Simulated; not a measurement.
# Strength of the Ge–C bond: GeH2(CF3)F → GeH2F + CF3

Species: GeH2(CF3)F, singlet; GeH2F `[F][GeH2]`, doublet; CF3 (trifluoromethyl radical) `F[C](F)F`, doublet. 

Shapes, held fixed at every level: PBE0-D4/def2-TZVP. Programs: an electronic-structure code. The zero-point and thermal change to 298 K, harmonic and unscaled (PBE0-D4/def2-TZVP), is -8.6 kJ/mol.

| level | kind | ΔH(298 K) (kJ/mol) | less CCSD(T)/def2-TZVPP |
| --- | --- | --- | --- |
| HF/def2-TZVPP | Hartree–Fock | +211.3 | -109.1 |
| SPW92/def2-TZVPP | LDA | +351.2 | +30.8 |
| PBE-D4/def2-TZVPP | GGA | +301.4 | -19.0 |
| r2SCAN-D4/def2-TZVPP | meta-GGA | +293.5 | -26.9 |
| BHLYP-D4/def2-TZVPP | global hybrid | +298.7 | -21.7 |
| wB97M-V/def2-TZVPP | range-separated hybrid | +321.0 | +0.6 |
| CCSD(T)/def2-TZVPP | coupled cluster or CI | +320.4 | 0.0 |

The highest level, CCSD(T)/def2-TZVPP, gives ΔH(298 K) = +320.4 kJ/mol; the levels span +211.3 to +351.2. The column of differences is taken from that level and isn't an error. Hartree–Fock misses the correlation of the pair that is broken and comes out low. No measured value is set beside it here. Open shells run unrestricted unless RO is named. Relativity is left out for Ge unless named. Correlated rows may include outer-core shells of Ge, which these sets cover unevenly.

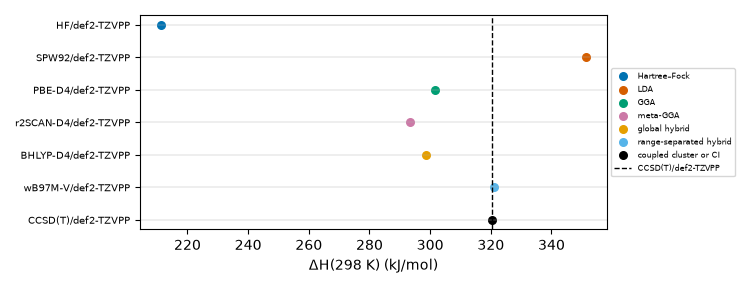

The values of the table, level by level.

Time and hardware: 21 timed runs behind this (inputs of 4 to 8 atoms) took 0.7 s to 4.4 min of wall time each (median 3.4 s), on 2 to 4 threads of Arm Neoverse V1 (where recorded). For example: PBE-D4/def2-TZVPP single point (3 runs), 1.4 to 2.2 s each; PBE0-D4/def2-TZVP vibrational analysis (3 runs), 15 s to 2.3 min each. This isn't a like-for-like benchmark. Some hosts were shared with other jobs. The program was a development build.
